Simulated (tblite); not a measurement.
```xyz
12
charge 0, multiplicity 1
S     2.8977    0.4451    0.8590
Si    1.0095    0.8327   -0.0333
O    -0.2767    0.9273    0.9706
C    -1.2680   -0.0043    0.6387
C    -0.8584   -0.6835   -0.6851
O     0.5148   -0.4887   -0.8610
H     2.9016   -0.8677    0.6756
H     1.0923    2.0373   -0.8349
H    -1.3422   -0.7343    1.4505
H    -2.2222    0.5171    0.5370
H    -1.3886   -0.2255   -1.5254
H    -1.0588   -1.7563   -0.6734
```

What structure does this define?

It has 12 atoms: 2 carbon, 6 hydrogen, 2 oxygen, 1 sulfur and 1 silicon (C₂H₆O₂SSi). SMILES: `S[SiH]1OCCO1`. Independent rings (smallest set): 1 of 5 members. Among its groups: Si–H bond, Si–O bond. This geometry has C1 symmetry. Coordination: 1 S bent; 1 Si tetrahedral; 2 O bent; 2 C tetrahedral.

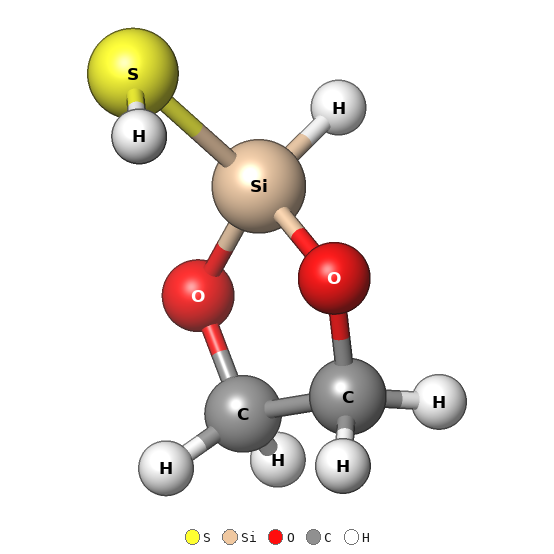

Source: calculation with tblite.

Cost: the GFN2-xTB harmonic vibrations run behind this (12 atoms in its input) needed 0.34 s of wall time on one thread of Arm Neoverse V1, with a peak memory of 0.17 GiB. The host was shared with other jobs, which can slow a run.
